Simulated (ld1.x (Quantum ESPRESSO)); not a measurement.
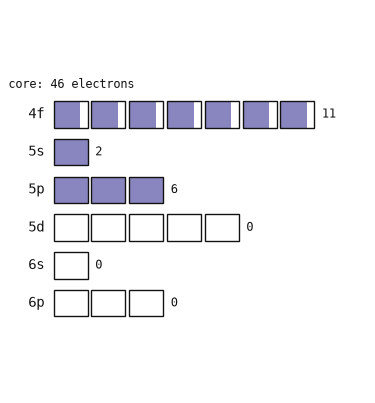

Fig. 1: The valence shells of the reference configuration: a box for each of the 2l + 1 orbitals, shaded by the share of the shell that is filled, with the electron count at the right.

## Pseudopotential generation for Er

System: erbium (Er, Z = 68), core [Kr] 4d10, reference valence 4f11 5s2 5p6 5d0 6s0 6p0 (an ion of charge +3), valence charge 22.
Method: PAW potential, LDA (PZ), scalar-relativistic, made with ld1.x (Quantum ESPRESSO) 7.5.

**The input**
```
 &input
   title='Er', zed=68., rel=1, dft='PZ', iswitch=3,
   config='[Xe] 4f11 5d0 6s0 6p0',
   nld=4, rlderiv=3.65, eminld=-8.0, emaxld=5.0, deld=0.04
 /
 &inputp
   pseudotype=3, lpaw=.true., tm=.true., lloc=-1, rcloc=3.05,
   nlcc=.false.,
   which_augfun='BG', rmatch_augfun=0.50,
   file_pseudopw='Er.UPF', file_wfcaegen='ae.wfc', file_wfcncgen='nc.wfc', file_beta='beta', file_chi='chi', file_wfcusgen='us.wfc'
 /
8
5S  1  0   2.00   0.00  1.55  1.65  0.0
6S  2  0   0.00   0.00  1.55  1.65  0.0
5P  2  1   6.00   0.00  2.40  2.75  0.0
6P  3  1   0.00   0.00  2.40  2.75  0.0
5D  3  2   0.00   0.00  3.00  3.35  0.0
5D  3  2   0.00  -0.90  3.00  3.35  0.0
4F  4  3  11.00   0.00  0.70  0.80  0.0
4F  4  3   0.00   0.45  0.70  0.80  0.0
 &test
   configts(1)='4f11 5s2 5p6 5d0 6s0 6p0'
 /
```

Command:
```bash
ld1.x < Er.in > Er.out
```

**The program's output**
```
     Program LD1 v.7.5
     --------------------------- All-electron run ----------------------------

     Er
     scalar relativistic calculation

     atomic number is 68.00
     dft =PZ   lsd =0 sic =0 latt =0  beta=0.20 tr2=1.0E-14
     Exchange-correlation= PZ
                           (   1   1   0   0   0   0   0)
     mesh =1267 r(mesh) = 100.03222 a.u. xmin = -7.00 dx = 0.01250
     1 Ry =  13.60569312 eV, c = 137.03599908

     n l     nl                  e(Ry)          e(Ha)          e(eV)
     1 0     1S 1( 2.00)     -4215.7668     -2107.8834    -57358.4293
     2 0     2S 1( 2.00)      -710.3614      -355.1807     -9664.9594
     2 1     2P 1( 6.00)      -628.8047      -314.4023     -8555.3237
     3 0     3S 1( 2.00)      -161.0708       -80.5354     -2191.4799
     3 1     3P 1( 6.00)      -136.2657       -68.1329     -1853.9898
     4 0     4S 1( 2.00)       -33.7125       -16.8563      -458.6825
     4 1     4P 1( 6.00)       -25.5422       -12.7711      -347.5192
     3 2     3D 1(10.00)      -105.1594       -52.5797     -1430.7668
     5 0     5S 1( 2.00)        -6.0471        -3.0236       -82.2756
     5 1     5P 1( 6.00)        -4.0893        -2.0447       -55.6384
     4 2     4D 1(10.00)       -14.5966        -7.2983      -198.5969
     4 3     4F 1(11.00)        -2.6304        -1.3152       -35.7886
     5 2     5D 1( 0.00)        -1.8523        -0.9262       -25.2022
     6 0     6S 1( 0.00)        -1.7390        -0.8695       -23.6602
     6 1     6P 1( 0.00)        -1.2905        -0.6453       -17.5584

     final scf error:  5.8E-15 reached in  32 iterations

     Etot =  -26152.893934 Ry,  -13076.446967 Ha, -355828.249145 eV

     Ekin =   28351.580257 Ry,   14175.790128 Ha,  385742.900523 eV
     Encl =  -64047.703358 Ry,  -32023.851679 Ha, -871413.397125 eV
     Eh   =   10079.842797 Ry,    5039.921399 Ha,  137143.247829 eV
     Exc  =    -536.613630 Ry,    -268.306815 Ha,   -7301.000371 eV

     normalization and overlap integrals

     s(1S/1S) =  1.000000  <r> =   0.0204  <r2> =    0.0006  r(max) =   0.0128
     s(2S/2S) =  1.000000  <r> =   0.0865  <r2> =    0.0088  r(max) =   0.0728
     s(2P/2P) =  1.000000  <r> =   0.0767  <r2> =    0.0072  r(max) =   0.0596
     s(3S/3S) =  1.000000  <r> =   0.2256  <r2> =    0.0581  r(max) =   0.2081
     s(3P/3P) =  1.000000  <r> =   0.2247  <r2> =    0.0585  r(max) =   0.2030
     s(4S/4S) =  1.000000  <r> =   0.5080  <r2> =    0.2914  r(max) =   0.4750
     s(4P/4P) =  1.000000  <r> =   0.5387  <r2> =    0.3303  r(max) =   0.4931
     s(3D/3D) =  1.000000  <r> =   0.2039  <r2> =    0.0488  r(max) =   0.1662
     s(5S/5S) =  1.000000  <r> =   1.2279  <r2> =    1.6948  r(max) =   1.0975
     s(5P/5P) =  1.000000  <r> =   1.4326  <r2> =    2.3225  r(max) =   1.2592
     s(4D/4D) =  1.000000  <r> =   0.5823  <r2> =    0.3937  r(max) =   0.5120
     s(4F/4F) =  1.000000  <r> =   0.7660  <r2> =    0.7639  r(max) =   0.5056
     s(5D/5D) =  1.000000  <r> =   2.0654  <r2> =    4.9091  r(max) =   1.7211
     s(6S/6S) =  1.000000  <r> =   2.9244  <r2> =    9.5329  r(max) =   2.6993
     s(6P/6P) =  1.000000  <r> =   3.5044  <r2> =   13.7373  r(max) =   3.2155

     ------------------------ End of All-electron run ------------------------

     --------------------- Generating PAW atomic setup --------------------

      Generating local potential from pseudized AE potential:
      Matching radius rcloc =   3.0500

      Local pseudo, rcloc= 3.021 Estimated cut-off energy=     2.50 Ry

      Computing core charge for PAW:

       r > 0.69 : true rho core
       r < 0.69 : rho core = a sin(br)/r    a=  66.18  b=   3.74

      Integrated core pseudo-charge :  17.11
      Wfc-us  5S rcutus= 1.658  Estimated cut-off energy=    19.10 Ry
      Wfc-us  6S rcutus= 1.658  Estimated cut-off energy=    35.93 Ry
      Wfc-us  5P rcutus= 2.733  Estimated cut-off energy=    11.91 Ry
      Wfc-us  6P rcutus= 2.733  Estimated cut-off energy=     9.36 Ry
      Wfc-us  5D rcutus= 3.338  Estimated cut-off energy=    10.90 Ry
      Wfc-us  5D rcutus= 3.338  Estimated cut-off energy=    19.28 Ry
      Wfc-us  4F rcutus= 0.803  Estimated cut-off energy=   242.17 Ry
      Wfc-us  4F rcutus= 0.803  Estimated cut-off energy=   260.58 Ry

     Required augmentation: BG   radius:    0.500000
     Message from routine us2paw:
     WARNING: using Bloechl style augmentation functions is not a good idea, as analytical overlap are not implemented in pwscf: use BESSEL or GAUSS instead.
     Message from routine us2paw:
     WARNING: using Bloechl style augmentation functions is not a good idea, as analytical overlap are not implemented in pwscf: use BESSEL or GAUSS instead.
     Message from routine us2paw:
     WARNING: using Bloechl style augmentation functions is not a good idea, as analytical overlap are not implemented in pwscf: use BESSEL or GAUSS instead.
     Message from routine us2paw:
     WARNING: using Bloechl style augmentation functions is not a good idea, as analytical overlap are not implemented in pwscf: use BESSEL or GAUSS instead.
     Message from routine us2paw:
     WARNING: using Bloechl style augmentation functions is not a good idea, as analytical overlap are not implemented in pwscf: use BESSEL or GAUSS instead.
     Message from routine us2paw:
     WARNING: using Bloechl style augmentation functions is not a good idea, as analytical overlap are not implemented in pwscf: use BESSEL or GAUSS instead.
     Message from routine us2paw:
     WARNING: using Bloechl style augmentation functions is not a good idea, as analytical overlap are not implemented in pwscf: use BESSEL or GAUSS instead.
     Message from routine us2paw:
     WARNING: using Bloechl style augmentation functions is not a good idea, as analytical overlap are not implemented in pwscf: use BESSEL or GAUSS instead.
     Message from routine us2paw:
     WARNING: using Bloechl style augmentation functions is not a good idea, as analytical overlap are not implemented in pwscf: use BESSEL or GAUSS instead.
     Message from routine us2paw:
     WARNING: using Bloechl style augmentation functions is not a good idea, as analytical overlap are not implemented in pwscf: use BESSEL or GAUSS instead.
     Message from routine us2paw:
     WARNING: using Bloechl style augmentation functions is not a good idea, as analytical overlap are not implemented in pwscf: use BESSEL or GAUSS instead.
     Message from routine us2paw:
     WARNING: using Bloechl style augmentation functions is not a good idea, as analytical overlap are not implemented in pwscf: use BESSEL or GAUSS instead.
     Message from routine us2paw:
     WARNING: using Bloechl style augmentation functions is not a good idea, as analytical overlap are not implemented in pwscf: use BESSEL or GAUSS instead.
     Message from routine us2paw:
     WARNING: using Bloechl style augmentation functions is not a good idea, as analytical overlap are not implemented in pwscf: use BESSEL or GAUSS instead.
     Message from routine us2paw:
     WARNING: using Bloechl style augmentation functions is not a good idea, as analytical overlap are not implemented in pwscf: use BESSEL or GAUSS instead.
     Message from routine us2paw:
     WARNING: using Bloechl style augmentation functions is not a good idea, as analytical overlap are not implemented in pwscf: use BESSEL or GAUSS instead.
     Message from routine us2paw:
     WARNING: using Bloechl style augmentation functions is not a good idea, as analytical overlap are not implemented in pwscf: use BESSEL or GAUSS instead.
     Message from routine us2paw:
     WARNING: using Bloechl style augmentation functions is not a good idea, as analytical overlap are not implemented in pwscf: use BESSEL or GAUSS instead.
     Message from routine us2paw:
     WARNING: using Bloechl style augmentation functions is not a good idea, as analytical overlap are not implemented in pwscf: use BESSEL or GAUSS instead.
     Message from routine us2paw:
     WARNING: using Bloechl style augmentation functions is not a good idea, as analytical overlap are not implemented in pwscf: use BESSEL or GAUSS instead.
     Message from routine us2paw:
     WARNING: using Bloechl style augmentation functions is not a good idea, as analytical overlap are not implemented in pwscf: use BESSEL or GAUSS instead.
     Message from routine us2paw:
     WARNING: using Bloechl style augmentation functions is not a good idea, as analytical overlap are not implemented in pwscf: use BESSEL or GAUSS instead.
     Message from routine us2paw:
     WARNING: using Bloechl style augmentation functions is not a good idea, as analytical overlap are not implemented in pwscf: use BESSEL or GAUSS instead.
     Message from routine us2paw:
     WARNING: using Bloechl style augmentation functions is not a good idea, as analytical overlap are not implemented in pwscf: use BESSEL or GAUSS instead.
     Message from routine us2paw:
     WARNING: using Bloechl style augmentation functions is not a good idea, as analytical overlap are not implemented in pwscf: use BESSEL or GAUSS instead.
     Message from routine us2paw:
     WARNING: using Bloechl style augmentation functions is not a good idea, as analytical overlap are not implemented in pwscf: use BESSEL or GAUSS instead.
     Message from routine us2paw:
     WARNING: using Bloechl style augmentation functions is not a good idea, as analytical overlap are not implemented in pwscf: use BESSEL or GAUSS instead.
     Message from routine us2paw:
     WARNING: using Bloechl style augmentation functions is not a good idea, as analytical overlap are not implemented in pwscf: use BESSEL or GAUSS instead.

 %%%%%%%%%%%%%%%%%%%%%%%%%%%%%%%%%%%%%%%%%%%%%%%%%%%%%%%%%%%%%%%%%%%%%%%%%%%%%%
     Error in routine ld1_to_paw (707):
     norm of augm. func. is too small
 %%%%%%%%%%%%%%%%%%%%%%%%%%%%%%%%%%%%%%%%%%%%%%%%%%%%%%%%%%%%%%%%%%%%%%%%%%%%%%

     stopping ...
```

**What the run reported**

- outcome: ended with an error
- hardware: 1 CPU thread, shared host

**Diagnosis**

The generator stopped with the message “ld1_to_paw: norm of augm. func. is too small”.

Cost: the calculation behind this lasted 0.3 s of wall time on one thread (processor not recorded).
